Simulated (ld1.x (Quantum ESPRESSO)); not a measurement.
# An ultrasoft potential for Nd, from input to tests, part 2 of 2

Do these settings give a usable potential? It is generated, then checked for transferability, scattering, ghosts and hardness.

ld1.x (Quantum ESPRESSO) 7.5; PBE, scalar-relativistic. Step numbers count through all parts.

## (3) Configuration tests

File Nd.test.in:

```
 &input
   title='Nd', zed=60., rel=1, dft='PBE', iswitch=2,
   config='[Xe] 4f4 5d0 6s2 6p0'
 /
 &test
   file_pseudo='Nd.UPF', nconf=8,
   configts(1)='4f4 5s2 5p6 5d0 6s2 6p0',
   configts(2)='4f4 5s2 5p6 5d0 6s1 6p0',
   configts(3)='4f4 5s2 5p6 5d0 6s0 6p0',
   configts(4)='4f3 5s2 5p6 5d0 6s0 6p0',
   configts(5)='4f4 5s2 5p6 5d0 6s0 6p1',
   configts(6)='4f4 5s2 5p6 5d0 6s1 6p1',
   configts(7)='4f4 5s2 5p6 5d1 6s0 6p0',
   configts(8)='4f2 5s2 5p6 5d0 6s0 6p0'
 /
```

Run with:

```console
$ ld1.x < Nd.test.in > Nd.test.out
```

Nd.test.out, the pseudopotential blocks, each with the warnings that came before it:

```text
     ---------------------- Testing the pseudopotential ----------------------

     Nd
     scalar relativistic calculation

     atomic number is 60.00   valence charge is 14.00
     dft =PBE   lsd =0 sic =0 latt =0  beta=0.20 tr2=1.0E-14
     mesh =1257 r(mesh) = 100.04854 xmin = -7.00 dx = 0.01250

     n l     nl             e AE (Ry)        e PS (Ry)    De AE-PS (Ry)
     4 3     4F   1( 4.00)       -0.12871       -0.12865       -0.00005
     1 0     5S   1( 2.00)       -2.97396       -2.97396       -0.00001
     2 1     5P   1( 6.00)       -1.62347       -1.62347       -0.00001
     3 2     5D   1( 0.00)       -0.14092       -0.14091       -0.00001
     2 0     6S   1( 2.00)       -0.25737       -0.25737       -0.00000
     3 1     6P   1( 0.00)       -0.09054       -0.09054       -0.00000

     eps = 5.2E-15  iter = 11

     Etot =  -19247.976098 Ry,   -9623.988049 Ha, -261882.056035 eV
     Etotps =  -113.888098 Ry,     -56.944049 Ha,   -1549.526516 eV

     Ekin =      63.971345 Ry,      31.985672 Ha,     870.374482 eV
     Encl =    -330.914176 Ry,    -165.457088 Ha,   -4502.316724 eV
     Ehrt =     101.314482 Ry,      50.657241 Ha,    1378.453757 eV
     Ecxc =     -13.893869 Ry,      -6.946934 Ha,    -189.035715 eV
     Epseu=      65.634119 Ry,      32.817060 Ha,     892.997684 eV

     ---------------------- End of pseudopotential test ----------------------

     ---------------------- Testing the pseudopotential ----------------------

     Nd
     scalar relativistic calculation

     atomic number is 60.00   valence charge is 14.00
     dft =PBE   lsd =0 sic =0 latt =0  beta=0.20 tr2=1.0E-14
     mesh =1257 r(mesh) = 100.04854 xmin = -7.00 dx = 0.01250

     n l     nl             e AE (Ry)        e PS (Ry)    De AE-PS (Ry)
     4 3     4F   1( 4.00)       -0.56207       -0.56230        0.00023
     1 0     5S   1( 2.00)       -3.41257       -3.41189       -0.00068
     2 1     5P   1( 6.00)       -2.06109       -2.06091       -0.00018
     3 2     5D   1( 0.00)       -0.53759       -0.53714       -0.00045
     2 0     6S   1( 1.00)       -0.60255       -0.60245       -0.00011
     3 1     6P   1( 0.00)       -0.38499       -0.38497       -0.00002

     eps = 5.8E-15  iter = 28

     Etot =  -19247.549946 Ry,   -9623.774973 Ha, -261876.257938 eV
     Etotps =  -113.461813 Ry,     -56.730907 Ha,   -1543.726611 eV
     dEtot_ae =       0.426152 Ry
     dEtot_ps =       0.426285 Ry,   Delta E=      -0.000133 Ry

     Ekin =      63.619907 Ry,      31.809953 Ha,     865.592925 eV
     Encl =    -324.988790 Ry,    -162.494395 Ha,   -4421.697743 eV
     Ehrt =      95.481768 Ry,      47.740884 Ha,    1299.095628 eV
     Ecxc =     -13.627477 Ry,      -6.813738 Ha,    -185.411267 eV
     Epseu=      66.052779 Ry,      33.026390 Ha,     898.693847 eV

     ---------------------- End of pseudopotential test ----------------------

     ---------------------- Testing the pseudopotential ----------------------

     Nd
     scalar relativistic calculation

     atomic number is 60.00   valence charge is 14.00
     dft =PBE   lsd =0 sic =0 latt =0  beta=0.20 tr2=1.0E-14
     mesh =1257 r(mesh) = 100.04854 xmin = -7.00 dx = 0.01250

     n l     nl             e AE (Ry)        e PS (Ry)    De AE-PS (Ry)
     4 3     4F   1( 4.00)       -1.07123       -1.07205        0.00082
     1 0     5S   1( 2.00)       -3.92700       -3.92450       -0.00250
     2 1     5P   1( 6.00)       -2.57111       -2.57007       -0.00104
     3 2     5D   1( 0.00)       -0.99726       -0.99505       -0.00221
     2 0     6S   1( 0.00)       -0.98448       -0.98367       -0.00081
     3 1     6P   1( 0.00)       -0.70745       -0.70703       -0.00042

     eps = 7.9E-15  iter = 24

     Etot =  -19246.757139 Ry,   -9623.378569 Ha, -261865.471244 eV
     Etotps =  -112.669101 Ry,     -56.334550 Ha,   -1532.941210 eV
     dEtot_ae =       1.218960 Ry
     dEtot_ps =       1.218998 Ry,   Delta E=      -0.000038 Ry

     Ekin =      62.732534 Ry,      31.366267 Ha,     853.519608 eV
     Encl =    -317.933380 Ry,    -158.966690 Ha,   -4325.703996 eV
     Ehrt =      89.093945 Ry,      44.546972 Ha,    1212.184870 eV
     Ecxc =     -13.348886 Ry,      -6.674443 Ha,    -181.620843 eV
     Epseu=      66.786686 Ry,      33.393343 Ha,     908.679151 eV

     ---------------------- End of pseudopotential test ----------------------

     ---------------------- Testing the pseudopotential ----------------------

     Nd
     scalar relativistic calculation

     atomic number is 60.00   valence charge is 14.00
     dft =PBE   lsd =0 sic =0 latt =0  beta=0.20 tr2=1.0E-14
     mesh =1257 r(mesh) = 100.04854 xmin = -7.00 dx = 0.01250

     n l     nl             e AE (Ry)        e PS (Ry)    De AE-PS (Ry)
     4 3     4F   1( 3.00)       -2.26253       -2.29030        0.02777  !
     1 0     5S   1( 2.00)       -4.95712       -4.97227        0.01515  !
     2 1     5P   1( 6.00)       -3.53154       -3.54046        0.00892  !
     3 2     5D   1( 0.00)       -1.77290       -1.76596       -0.00693  !
     2 0     6S   1( 0.00)       -1.56798       -1.56894        0.00096
     3 1     6P   1( 0.00)       -1.21126       -1.21085       -0.00042

     eps = 2.8E-15  iter = 17

     Etot =  -19245.107187 Ry,   -9622.553593 Ha, -261843.022501 eV
     Etotps =  -111.009828 Ry,     -55.504914 Ha,   -1510.365659 eV
     dEtot_ae =       2.868912 Ry
     dEtot_ps =       2.878270 Ry,   Delta E=      -0.009358 Ry

     Ekin =      56.916300 Ry,      28.458150 Ha,     774.385717 eV
     Encl =    -293.698583 Ry,    -146.849292 Ha,   -3995.972793 eV
     Ehrt =      76.588527 Ry,      38.294264 Ha,    1042.039995 eV
     Ecxc =     -12.224280 Ry,      -6.112140 Ha,    -166.319801 eV
     Epseu=      61.408207 Ry,      30.704104 Ha,     835.501223 eV

     ---------------------- End of pseudopotential test ----------------------

     ---------------------- Testing the pseudopotential ----------------------

     Nd
     scalar relativistic calculation

     atomic number is 60.00   valence charge is 14.00
     dft =PBE   lsd =0 sic =0 latt =0  beta=0.20 tr2=1.0E-14
     mesh =1257 r(mesh) = 100.04854 xmin = -7.00 dx = 0.01250

     n l     nl             e AE (Ry)        e PS (Ry)    De AE-PS (Ry)
     4 3     4F   1( 4.00)       -0.64523       -0.64597        0.00074
     1 0     5S   1( 2.00)       -3.49875       -3.49693       -0.00182
     2 1     5P   1( 6.00)       -2.14522       -2.14459       -0.00063
     3 2     5D   1( 0.00)       -0.60250       -0.60203       -0.00048
     2 0     6S   1( 0.00)       -0.65042       -0.65008       -0.00034
     3 1     6P   1( 1.00)       -0.43113       -0.43104       -0.00008

     eps = 6.5E-15  iter = 21

     Etot =  -19247.331379 Ry,   -9623.665690 Ha, -261873.284183 eV
     Etotps =  -113.243358 Ry,     -56.621679 Ha,   -1540.754376 eV
     dEtot_ae =       0.644719 Ry
     dEtot_ps =       0.644740 Ry,   Delta E=      -0.000021 Ry

     Ekin =      63.177328 Ry,      31.588664 Ha,     859.571334 eV
     Encl =    -323.837436 Ry,    -161.918718 Ha,   -4406.032773 eV
     Ehrt =      94.408638 Ry,      47.204319 Ha,    1284.494952 eV
     Ecxc =     -13.565464 Ry,      -6.782732 Ha,    -184.567542 eV
     Epseu=      66.573576 Ry,      33.286788 Ha,     905.779652 eV

     ---------------------- End of pseudopotential test ----------------------

     ---------------------- Testing the pseudopotential ----------------------

     Nd
     scalar relativistic calculation

     atomic number is 60.00   valence charge is 14.00
     dft =PBE   lsd =0 sic =0 latt =0  beta=0.20 tr2=1.0E-14
     mesh =1257 r(mesh) = 100.04854 xmin = -7.00 dx = 0.01250

     n l     nl             e AE (Ry)        e PS (Ry)    De AE-PS (Ry)
     4 3     4F   1( 4.00)       -0.21554       -0.21580        0.00026
     1 0     5S   1( 2.00)       -3.06455       -3.06382       -0.00073
     2 1     5P   1( 6.00)       -1.71305       -1.71282       -0.00023
     3 2     5D   1( 0.00)       -0.20814       -0.20833        0.00019
     2 0     6S   1( 1.00)       -0.30609       -0.30600       -0.00009
     3 1     6P   1( 1.00)       -0.13081       -0.13079       -0.00002

     eps = 5.5E-15  iter = 21

     Etot =  -19247.805062 Ry,   -9623.902531 Ha, -261879.728970 eV
     Etotps =  -113.717016 Ry,     -56.858508 Ha,   -1547.198826 eV
     dEtot_ae =       0.171036 Ry
     dEtot_ps =       0.171082 Ry,   Delta E=      -0.000046 Ry

     Ekin =      63.694459 Ry,      31.847230 Ha,     866.607264 eV
     Encl =    -329.767896 Ry,    -164.883948 Ha,   -4486.720792 eV
     Ehrt =     100.134390 Ry,      50.067195 Ha,    1362.397780 eV
     Ecxc =     -13.827304 Ry,      -6.913652 Ha,    -188.130055 eV
     Epseu=      66.049335 Ry,      33.024667 Ha,     898.646977 eV

     ---------------------- End of pseudopotential test ----------------------

     ---------------------- Testing the pseudopotential ----------------------

     Nd
     scalar relativistic calculation

     atomic number is 60.00   valence charge is 14.00
     dft =PBE   lsd =0 sic =0 latt =0  beta=0.20 tr2=1.0E-14
     mesh =1257 r(mesh) = 100.04854 xmin = -7.00 dx = 0.01250

     n l     nl             e AE (Ry)        e PS (Ry)    De AE-PS (Ry)
     4 3     4F   1( 4.00)       -0.43458       -0.43654        0.00196
     1 0     5S   1( 2.00)       -3.27773       -3.27059       -0.00714  !
     2 1     5P   1( 6.00)       -1.93466       -1.93124       -0.00342
     3 2     5D   1( 1.00)       -0.45042       -0.45298        0.00256
     2 0     6S   1( 0.00)       -0.54293       -0.54163       -0.00130
     3 1     6P   1( 0.00)       -0.34061       -0.33998       -0.00063

     eps = 2.8E-15  iter = 22

     Etot =  -19247.470955 Ry,   -9623.735477 Ha, -261875.183201 eV
     Etotps =  -113.385503 Ry,     -56.692751 Ha,   -1542.688357 eV
     dEtot_ae =       0.505144 Ry
     dEtot_ps =       0.502595 Ry,   Delta E=       0.002549 Ry

     Ekin =      62.197737 Ry,      31.098868 Ha,     846.243319 eV
     Encl =    -326.079777 Ry,    -163.039889 Ha,   -4436.541384 eV
     Ehrt =      97.181815 Ry,      48.590907 Ha,    1322.225945 eV
     Ecxc =     -13.840091 Ry,      -6.920045 Ha,    -188.304029 eV
     Epseu=      67.154814 Ry,      33.577407 Ha,     913.687792 eV

     ---------------------- End of pseudopotential test ----------------------

     Warning: n=1, l=0 expected 0 nodes, found 1
     Warning: n=3, l=2 expected 0 nodes, found 1
     ---------------------- Testing the pseudopotential ----------------------

     Nd
     scalar relativistic calculation

     atomic number is 60.00   valence charge is 14.00
     dft =PBE   lsd =0 sic =0 latt =0  beta=0.20 tr2=1.0E-14
     mesh =1257 r(mesh) = 100.04854 xmin = -7.00 dx = 0.01250

     n l     nl             e AE (Ry)        e PS (Ry)    De AE-PS (Ry)
     4 3     4F   1( 2.00)       -3.65761       -3.73415        0.07654  !
     1 0     5S   1( 2.00)       -6.10296       -6.14324        0.04027  !
     2 1     5P   1( 6.00)       -4.59840       -4.62392        0.02552  !
     3 2     5D   1( 0.00)       -2.66043       -2.64187       -0.01856  !
     2 0     6S   1( 0.00)       -2.22869       -2.23407        0.00538  !
     3 1     6P   1( 0.00)       -1.79880       -1.79775       -0.00105

     eps = 9.9E-15  iter = 21

     Etot =  -19242.158684 Ry,   -9621.079342 Ha, -261802.906073 eV
     Etotps =  -108.013714 Ry,     -54.006857 Ha,   -1469.601440 eV
     dEtot_ae =       5.817415 Ry
     dEtot_ps =       5.874385 Ry,   Delta E=      -0.056970 Ry

     Ekin =      50.565220 Ry,      25.282610 Ha,     687.974864 eV
     Encl =    -262.991680 Ry,    -131.495840 Ha,   -3578.184091 eV
     Ehrt =      63.757262 Ry,      31.878631 Ha,     867.461744 eV
     Ecxc =     -10.935760 Ry,      -5.467880 Ha,    -148.788589 eV
     Epseu=      51.591244 Ry,      25.795622 Ha,     701.934632 eV

     ---------------------- End of pseudopotential test ----------------------
```

Excitation and ionisation energies from 4f4 5s2 5p6 5d0 6s2 6p0, with the error of the potential. A star marks tests that logged a warning. The frozen-core shift comes from a second all-electron run, not shown, with the core orbitals held at their reference shape; it is that run's ΔE less the relaxed one.

```tsv
valence configuration	charge	ΔE all-electron (eV)	error AE − PS (meV)	frozen-core shift (meV)
4f4 5s2 5p6 5d0 6s1 6p0	+1	5.798	-1.8	+2.6
4f4 5s2 5p6 5d0 6s0 6p0	+2	16.585	-0.5	+6.6
4f3 5s2 5p6 5d0 6s0 6p0	+3	39.034	-127	+106
4f4 5s2 5p6 5d0 6s0 6p1	+1	8.772	-0.3	+3.6
4f4 5s2 5p6 5d0 6s1 6p1	0	2.327	-0.6	+1.1
4f4 5s2 5p6 5d1 6s0 6p0	+1	6.873	+35	+3.5
4f2 5s2 5p6 5d0 6s0 6p0 *	+4	79.150	-775	+872
```

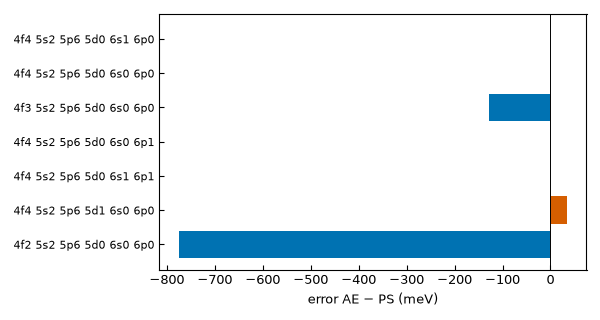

Error of the potential in each test configuration.

## (4) Logarithmic derivatives

Taken from the files of the generation run. The phase is arctan(r·u′/u) with u = r·R, unwrapped, with energies in Ry. A pole is an energy at which the radial function vanishes at the test radius. The pseudo phase is shifted by a multiple of π to meet the all-electron one at the reference energy. Levels narrower than the energy grid can be missing from the poles. Left out: s, p, where the overlap operator is not positive , so their phases aren't trusted. The last column is the largest difference on the grid between −1 and +1 Ry.

```tsv
channel	radius (bohr)	reference (Ry)	poles AE	poles PS	window around the reference with phases within 0.05 rad (Ry)	largest difference near zero (rad)
d	4.37	-0.14	0.05, 2.22	-0.30, 0.07, 2.22	-0.2 to 0.5	3.134
f	4.37	-0.13	-0.13, 1.57, 4.12	-0.13, 1.57, 4.12	the whole range	0.000
```

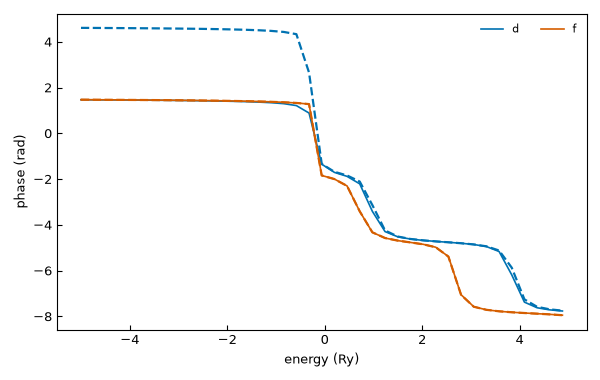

Phases by channel: all-electron solid, pseudo dashed.

## (5) Plane-wave convergence, by spherical Bessel functions

This step uses the generator's waves and projectors in a separate script. Basis: spherical Bessel functions vanishing at 20 bohr, q² up to the cutoff; potential fixed at the reference.

No cutoffs are read. The overlap operator is not positive in s, p (lowest eigenvalue -0.164), so the test is not defined there. Ghost test: ghost state, bound below the all-electron valence or empty levels of the same l: d at -4.3 eV (s, p not tested).

## (6) Summary of results

The summary covers parts 1 to 2.

```
                                                quantity                                                               value
                                                 cutoffs                                                      not determined
                                            bound ghosts                                                       d at -4.26 eV
                            largest test error (AE − PS)  -775 meV, for 4f2 5s2 5p6 5d0 6s0 6p0 (this test logged a warning)
largest phase difference near zero energy, channels read                                                           3.134 rad
         lowest eigenvalue of the overlap (Bessel basis)                                                          -0.164 (p)
               density cutoff estimated by the generator                                                              861 Ry
```

What this shows: A bound ghost (d) makes it unfit for use: electrons can fall into a state that the atom doesn't have. The overlap operator is not positive definite in s, p, so a plane-wave run would break down once the basis is large enough. The worst unpolarised test, 4f2 5s2 5p6 5d0 6s0 6p0, is off by 775 meV on 79.1 eV; by total energies transferability rates as poor. That test lies far up in energy; among those under 40 eV, nearer to bonding, the largest error is 127 meV. Freezing the core accounts for most of it. No cutoffs are read. Near zero energy the largest phase difference among the channels read is 3.13 rad, in the d channel. A step near π is an extra or missing state, not a misfit of shape. These are tests on the free atom; a crystal test is still owed.

Run time: the run behind this needed 5.8 s of wall time on one thread of Arm Neoverse N1. The machine was shared with other jobs, which can slow a run.
